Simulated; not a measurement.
## Electronic structure of C3H4Si in real space

```json
{"atom": "C", "x (Å)": "-0.3622", "y (Å)": "2.1144", "z (Å)": "0.1346"}
{"atom": "C", "x (Å)": "-0.1554", "y (Å)": "0.6860", "z (Å)": "0.0865"}
{"atom": "C", "x (Å)": "-0.0014", "y (Å)": "-0.5221", "z (Å)": "0.0519"}
{"atom": "Si", "x (Å)": "0.4833", "y (Å)": "-2.2732", "z (Å)": "-0.0100"}
{"atom": "H", "x (Å)": "-1.2476", "y (Å)": "2.4045", "z (Å)": "-0.4369"}
{"atom": "H", "x (Å)": "0.5019", "y (Å)": "2.6595", "z (Å)": "-0.2534"}
{"atom": "H", "x (Å)": "-0.5202", "y (Å)": "2.4286", "z (Å)": "1.1705"}
{"atom": "H", "x (Å)": "-0.9530", "y (Å)": "-2.7903", "z (Å)": "0.0033"}
```

Geometry: PBE0-D4/def2-TZVP.

Method: RKS PBE0-D4/def2-TZVPP.

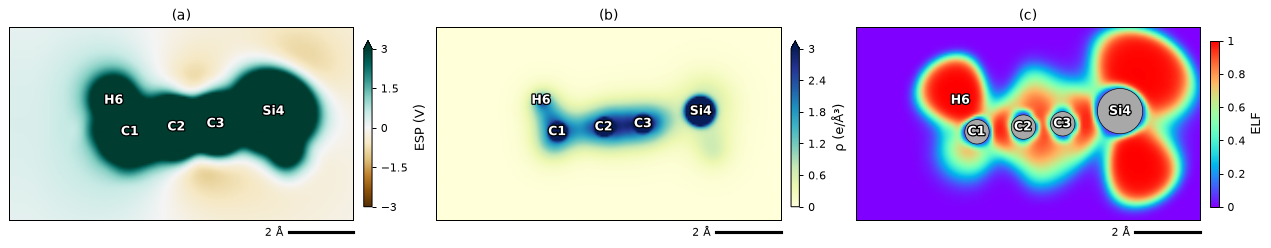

Figure 1. (a) electrostatic potential; (b) total electron density; (c) ELF on the plane of atoms C2, C1 and H6. Grey discs cover the atomic cores in the ELF map.

Question: Read the bonding off the picture.

Answer:
- The section cuts through C, Si and H sites.
- C–C (1.22 Å): the density is about 2.8 e/Å³ at the midpoint; the ELF peaks at about 0.85 between the atoms; a short, multiple covalent bond.
- C–Si (1.82 Å): the density is about 0.97 e/Å³ at the midpoint; the ELF peaks at about 0.95 between the atoms (a covalent bond).
- C–H (1.09 Å): ρ is about 2 e/Å³ halfway; the ELF climbs to about 1 towards the hydrogen, as it does in any bond to H; a covalent bond by its length.
- The ELF also peaks beside Si4, away from the bonds: lone-pair regions.
- Outside the dense part of the molecule the potential is most negative (−1.0 V) near C3.

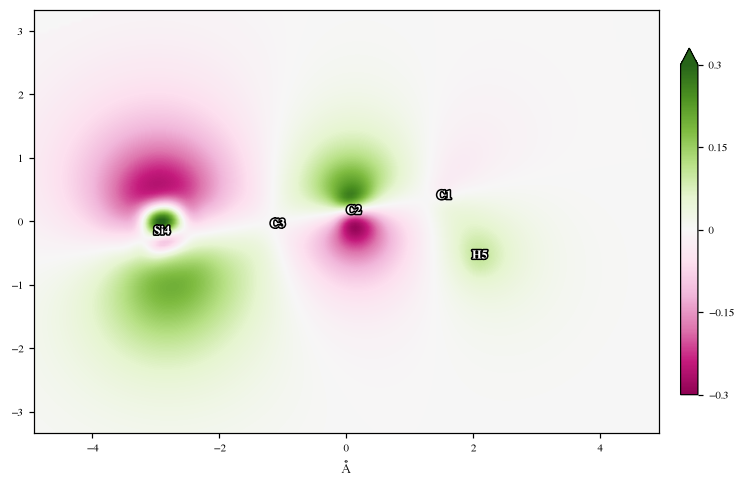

Figure 2. The LUMO on the plane of atoms C2, C1 and H5 (values in Å⁻³ᐟ²; the overall sign is arbitrary).

Question: Describe this orbital and give its energy.

Answer: Its weight (Hirshfeld) is mainly on Si4 (about 70 %), C2 (about 15 %) and C3 (about 10 %). Its energy is −2.75 eV.

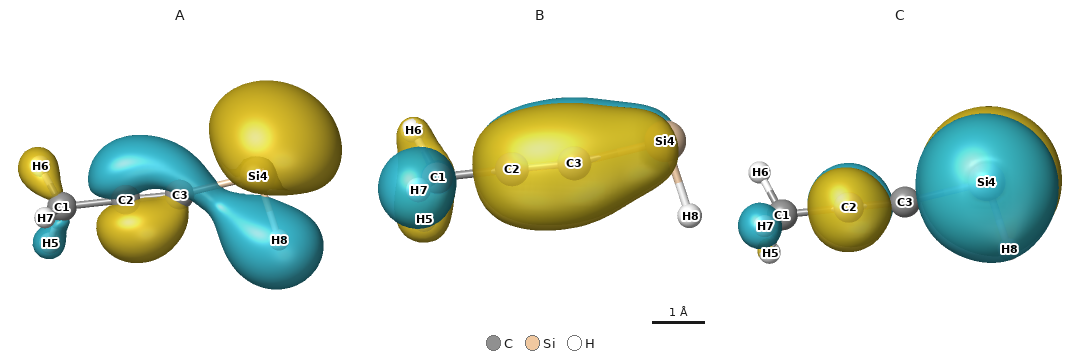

Figure 3. Three frontier orbitals at ±0.08 Å⁻³ᐟ² (yellow and cyan are the two phases), in no order.

Question: Order the three orbitals by energy and name them.

Answer: B is the HOMO−1 (−8.22 eV). It lies mainly on C3 (about 45 %) and C2 (about 30 %); π-bonding across C3–C2. A is the HOMO (−6.32 eV). Its weight (Hirshfeld) is mainly on Si4 (about 60 %), H8 (about 15 %), C2 (about 15 %) and C3 (about 10 %). C is the LUMO (−2.75 eV). By Hirshfeld shares it lies mainly on Si4 (about 70 %), C2 (about 15 %) and C3 (about 10 %).

Question: What is the HOMO–LUMO gap?

Answer: 3.57 eV between the orbital energies.

Time and hardware: the PBE0-D4/def2-TZVPP run behind this (8 atoms in its input) needed 2.5 s of wall time on 2 threads of Arm Neoverse V1. The command was `dft run in.yaml --threads 2 --pin off --events-out ev --progress --plain --max-ram 4352MiB`. The host was shared, and the program was a development build.
